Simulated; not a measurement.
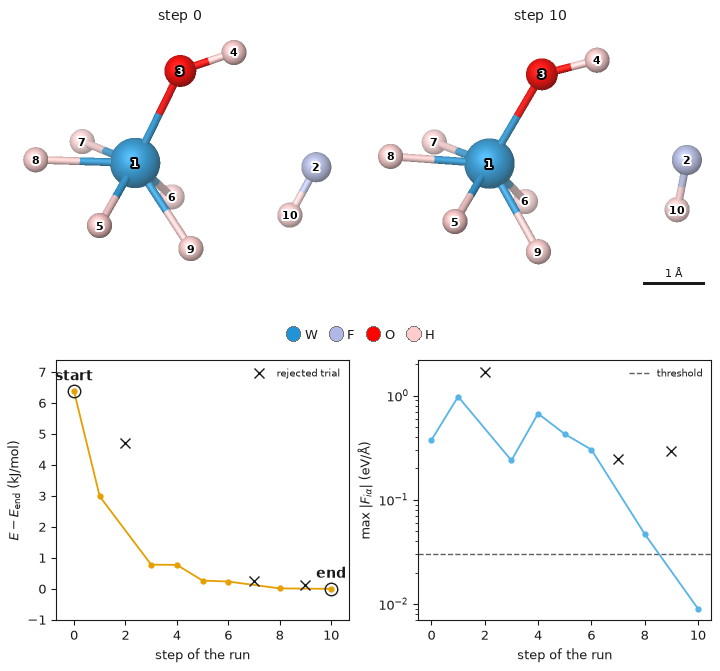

First and last geometry of a relaxation of WH7OF, with the history of the run. Style: ball-and-stick. Shown at a tilt.

The run was meant to prepare an end point of a later path (reaction) calculation, from a guessed geometry; whether the relaxed structure still is that end point isn't judged here.

Level of theory: RHF/def2-SVP.

Input
```yaml
crystal:
  periodic: [false, false, false]
  atoms:
    - { symbol: W, position_ang: [0.265492, 0.117507, -0.336837] }
    - { symbol: F, position_ang: [1.256305, 0.206637, 2.54622] }
    - { symbol: O, position_ang: [1.921288, -0.658228, -0.231201] }
    - { symbol: H, position_ang: [2.481595, -0.827335, 0.510937] }
    - { symbol: H, position_ang: [0.244752, 1.590626, -1.148971] }
    - { symbol: H, position_ang: [-0.800773, -0.222822, 0.920034] }
    - { symbol: H, position_ang: [-0.893516, -1.062133, -0.623915] }
    - { symbol: H, position_ang: [-0.2687, 0.057191, -1.920182] }
    - { symbol: H, position_ang: [0.012123, 1.466404, 0.685733] }
    - { symbol: H, position_ang: [0.582933, 0.780852, 2.325682] }
basis:
  gaussian: { orbitals: def2-SVP }
hamiltonian:
  xc: hf
relax:
  f_tol: 0.03
  max_steps: 50
```

Launched with:
```bash
dft run input.yaml --threads 1 --pin off --max-ram 2048MiB --backend cpu --events-out ev --progress --plain --runs-dir out
```

### What do the curves and the structures tell?

It converged. H10 moves most after the best rigid fit: 0.48 Å. By element the largest moves are H 0.48 Å, F 0.26 Å, W 0.10 Å, O 0.08 Å. Among the contacts that change: W1–H10 2.762 → 3.274 Å, W1–F2 3.050 → 3.300 Å, W1–H9 1.712 → 1.690 Å, F2–H10 0.912 → 0.905 Å. Bond angles that change, for instance: O3–W1–H5 114.2° → 111.6°, H6–W1–H7 63.1° → 65.2°. Over 7 accepted moves (10 points after the start) the energy falls by 6.38 kJ/mol. The largest force component goes from 0.38 to 0.009 eV/Å. The line search rejected the trial steps at points 2, 7, 9 of the run, counted from 0. The run took 77 s on 1 thread of Intel(R) Xeon(R) Processor @ 2.50GHz (Skylake/Cascade Lake), on a shared host, peak memory 0.18 GiB.

Limits of the set-up: Hartree-Fock leaves out electron correlation.
